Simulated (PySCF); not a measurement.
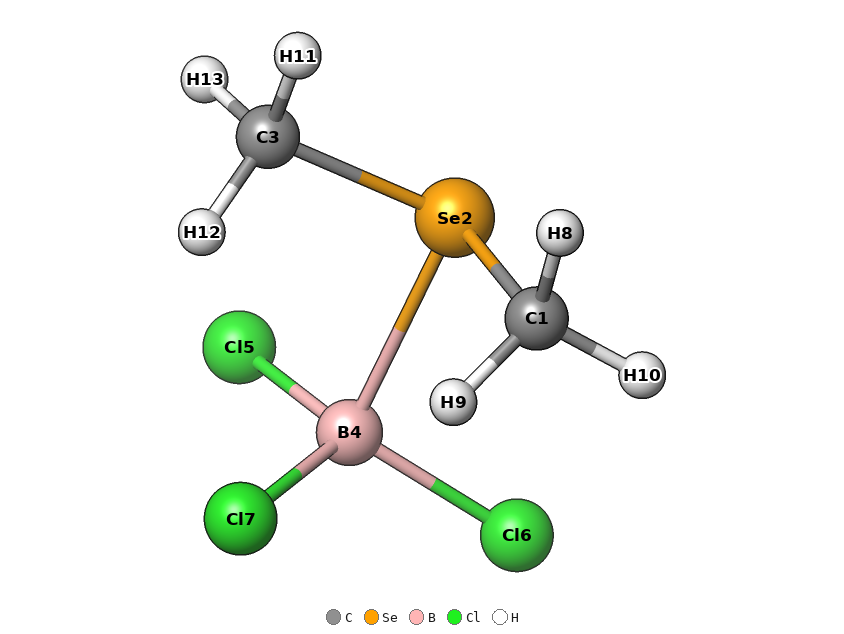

The geometry was computed by an optimisation with GFN2-xTB. No frequency run is at hand to confirm it as a minimum. Method: B3LYP/pcJ-1 (pcSseg-1 on Se) indirect spin-spin coupling, non-relativistic, gas phase (PySCF 2.14.0). Isotopes: 11B, 13C, 1H.

Give the spin–spin coupling constants of these pairs, with the number of bonds between them: B4/H12, B4/H11, B4/H8, B4/H9.

```
   pair  bonds apart  J (Hz)
B4, H12            3     2.3
B4, H11            3     3.3
 B4, H8            3     3.3
 B4, H9            3     2.3
```

The geometry is semi-empirical. Around B, Se such bond lengths and angles can be off by a tenth of an ångström or more and by several degrees, and values that hang on the shape move with them.

Timing: the PySCF run behind this (13 atoms in its input) took 2.2 min of wall time on one thread (processor not recorded).
